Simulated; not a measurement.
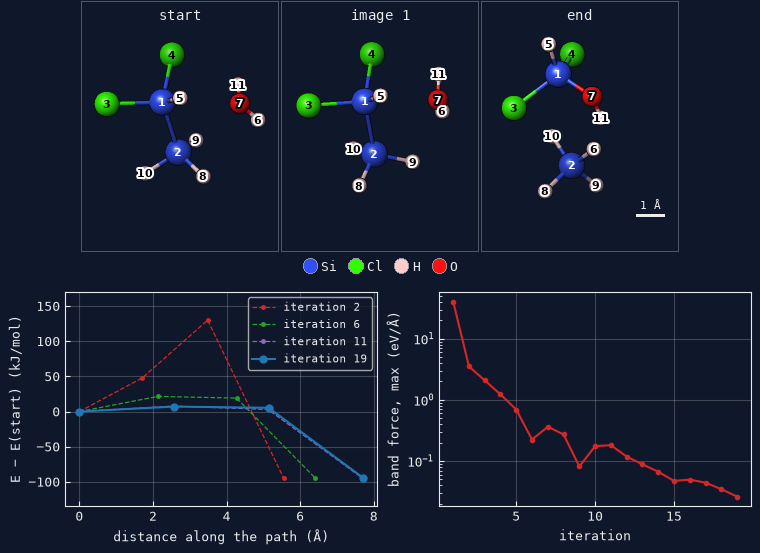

A search for the minimum-energy path of Si2H6OCl2, made up of Si2H4Cl2 and H₂O by the nudged elastic band. Images are numbered from 0 (start) to 3 (end). The plot follows the band through its iterations. A ball-and-stick model, seen from a free direction.

Level of theory: RKS B3LYP-D4/def2-SVP. Settings: 2 movable images; no climbing image; force threshold 0.03 eV/Å; iteration limit 60; starting path through a guess of the saddle point.

> How did the profile develop, and is the result final?

The run is converged, with reservations. The band converged in 19 iterations. The largest component of the band force went from 41 to 0.026 eV/Å. No image climbed, so unless symmetry puts the highest image on the saddle point, the true maximum along this path can be higher. So few images resolve the path coarsely. The first iteration put the highest image at 694.3 kJ/mol. The energy climbs by 7.1 kJ/mol to image 1 and then falls by 101.5 kJ/mol, so the end point sits at −94.4 kJ/mol.

Limits of the set-up: the start holds two separate molecules, 2.7 Å apart at their closest, whose relative position is a soft coordinate.

The B3LYP-D4/def2-SVP path search behind this (11 atoms in its input) took 98 s of wall time on 2 threads of Intel Xeon 6975P-C (Granite Rapids), with a peak memory of 0.31 GiB. Launch command: `dft run input.yaml --threads 2 --pin off --max-ram 3072MiB --backend cpu --events-out ev --progress --plain --runs-dir out`. The host was shared, and the program was a development build.
